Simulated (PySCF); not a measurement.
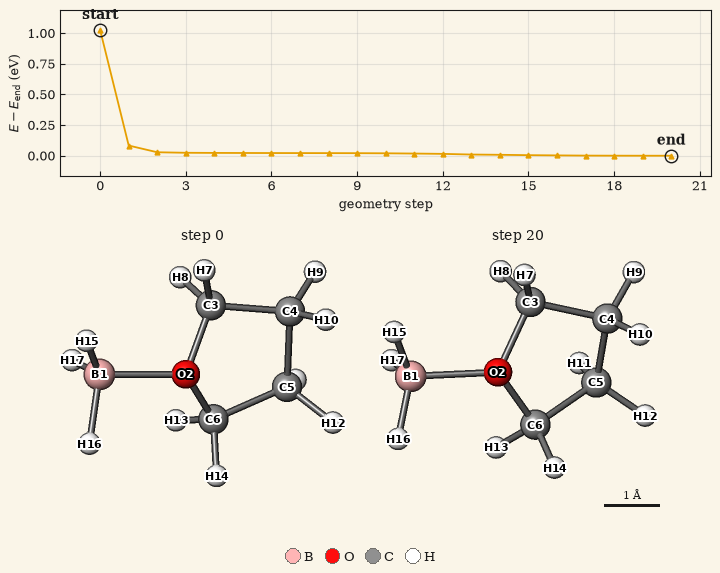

First and last geometry of a relaxation of C4H11BO, with the history of the run. A ball-and-stick model, seen at a tilt.

The start comes from GFN2-xTB. Its atoms were then displaced at random by about 0.03 Å.

The calculation used PBE0-D3(BJ)/def2-SVP geometry optimisation, gas phase in PySCF. 

What do the curves and the structures tell?

Answer. It converged. Over 20 geometry steps the energy falls by 1.025 eV. H14 moves most after the best rigid fit: 0.68 Å. Largest moves by element: H 0.68 Å, C 0.24 Å, B 0.19 Å, O 0.07 Å. Among the contacts that change: C4–C5 1.636 → 1.527 Å, B1–H15 1.122 → 1.221 Å, B1–H16 1.318 → 1.221 Å, B1–H17 1.141 → 1.229 Å. Bond angles that change, for instance: C3–C4–H10 119.4° → 110.4°, C4–C3–H7 106.8° → 115.6°, C5–C4–H9 105.4° → 113.3°. Among other motions, torsion angles change about C5–C6 by about 35°, O2–C6 by about 25°, C4–C5 by about 25°. Cost: 5.5 min on 1 thread of AMD EPYC, on a shared host.

```json
{"step": "0", "E − E(0), eV": "0.0000"}
{"step": "1", "E − E(0), eV": "-0.9421"}
{"step": "2", "E − E(0), eV": "-0.9969"}
{"step": "3", "E − E(0), eV": "-1.0011"}
{"step": "4", "E − E(0), eV": "-1.0022"}
{"step": "5", "E − E(0), eV": "-1.0028"}
{"step": "6", "E − E(0), eV": "-1.0033"}
{"step": "7", "E − E(0), eV": "-1.0036"}
{"step": "8", "E − E(0), eV": "-1.0039"}
{"step": "9", "E − E(0), eV": "-1.0043"}
{"step": "10", "E − E(0), eV": "-1.0053"}
{"step": "11", "E − E(0), eV": "-1.0074"}
{"step": "12", "E − E(0), eV": "-1.0100"}
{"step": "13", "E − E(0), eV": "-1.0154"}
{"step": "14", "E − E(0), eV": "-1.0176"}
{"step": "15", "E − E(0), eV": "-1.0206"}
{"step": "16", "E − E(0), eV": "-1.0225"}
{"step": "17", "E − E(0), eV": "-1.0242"}
{"step": "18", "E − E(0), eV": "-1.0248"}
{"step": "19", "E − E(0), eV": "-1.0252"}
{"step": "20", "E − E(0), eV": "-1.0252"}
```
